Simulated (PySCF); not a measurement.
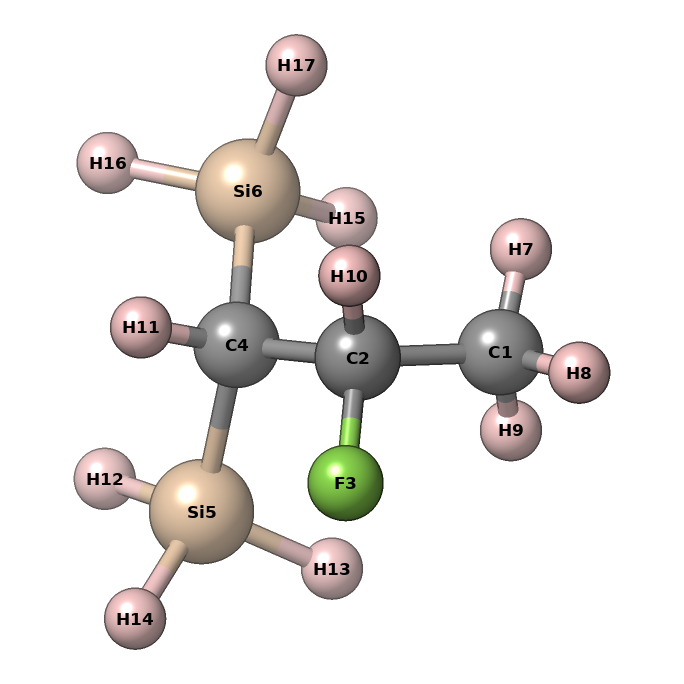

Depth is shown by fading: the farther an atom, the more it takes the colour of the background. Computed geometry: PBE0-D3(BJ)/def2-SVP optimisation. No frequency run is at hand to confirm it as a minimum.

Which atoms or bonds are stereogenic?

Answer. Centres: C2.

Give the R/S and E/Z labels.

Answer. C2: S (priorities F3 > C4 > C1 > H10).

Time and hardware: the PBE0-D3(BJ)/def2-SVP geometry optimisation behind this (17 atoms in its input) took 1.9 min of wall time on one thread (processor not recorded).
